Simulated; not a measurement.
# Mo/SiC/TaN, plane by plane

A film of SiC between Mo and TaN, with empty space beyond the electrodes. The atoms were relaxed with PBE.

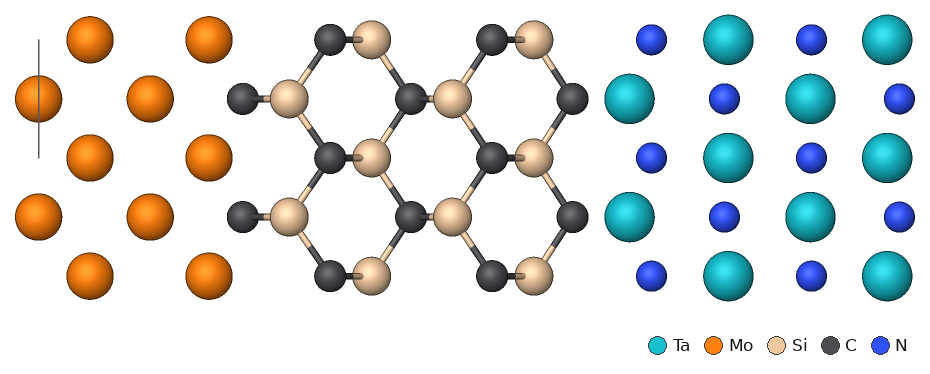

SiC has the zinc-blende structure here. Left to right the picture shows four planes of Mo, nine planes that each hold Si or C, and four planes of TaN. From its first to its last plane the SiC film measures 8.79 Å. Next to it the electrodes' nearest planes stand 0.90 Å away on the left and 1.81 Å on the right. To share one net in the plane, the materials are stretched (+) or compressed (−) along the interface: SiC by +1.7 % and TaN by +0.8 %.

| plane | atoms | distance to the next (Å) |
| --- | --- | --- |
| 1 | 1 Mo | 1.37 |
| 2 | 1 Mo | 1.60 |
| 3 | 1 Mo | 1.57 |
| 4 | 1 Mo | 0.90 |
| 5 | 1 C | 1.24 |
| 6 | 1 Si | 1.09 |
| 7 | 1 C | 1.10 |
| 8 | 1 Si | 1.05 |
| 9 | 1 C | 1.11 |
| 10 | 1 Si | 1.06 |
| 11 | 1 C | 1.11 |
| 12 | 1 Si | 1.03 |
| 13 | 1 C | 1.81 |
| 14 | 1 N and 1 Ta | 2.29 |
| 15 | 1 N and 1 Ta | 2.25 |
| 16 | 1 N and 1 Ta | 2.20 |
| 17 | 1 N and 1 Ta |  |

Cost of the run (relaxation of atoms, PBE, Ta4Si4Mo4C5N4, 21 atoms, k-mesh 8×8×1, cutoff 420 eV): 2 min of wall time on 4 threads of Arm Neoverse V2, shared host.
